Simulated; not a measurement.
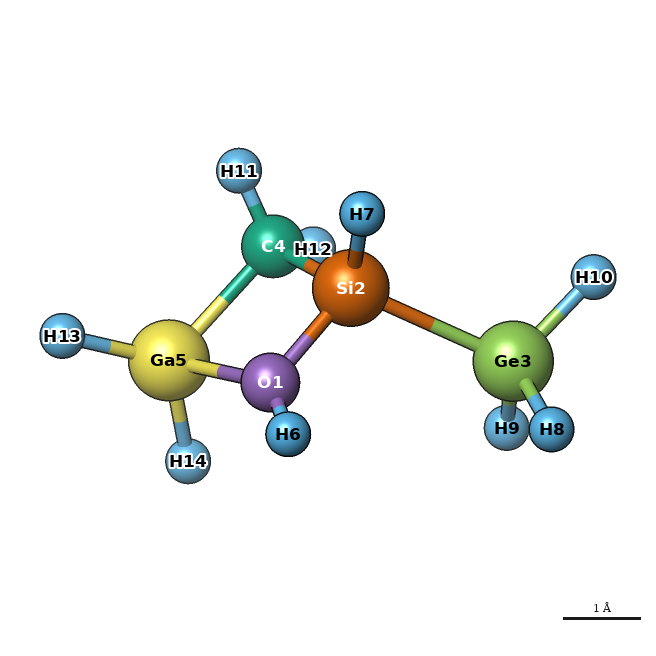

The atoms are numbered. Computed geometry: PBE0-D4/def2-TZVP optimisation.

Estimate the angles O1–Si2–H7, O1–Ga5–H13, Si2–O1–H6, Si2–Ge3–H10, Si2–C4–Ga5, Si2–C4–H11, Ge3–Si2–C4, C4–Ga5–H13, C4–Ga5–H14, Ga5–O1–H6, Ga5–C4–H11, Ga5–C4–H12.

```csv
angle,degrees
O1–Si2–H7,107.4
O1–Ga5–H13,102.8
Si2–O1–H6,124.5
Si2–Ge3–H10,110.7
Si2–C4–Ga5,94.9
Si2–C4–H11,113.5
Ge3–Si2–C4,116.3
C4–Ga5–H13,118.8
C4–Ga5–H14,117.6
Ga5–O1–H6,139.9
Ga5–C4–H11,112.4
Ga5–C4–H12,112.0
```

Run time: the PBE0-D4/def2-TZVP relaxation behind this (14 atoms in its input) took 50 s (wall time) on one NVIDIA H100 GPU, with 2 threads of AMD EPYC 7R13. The host and GPU were shared, and the program was a development build.
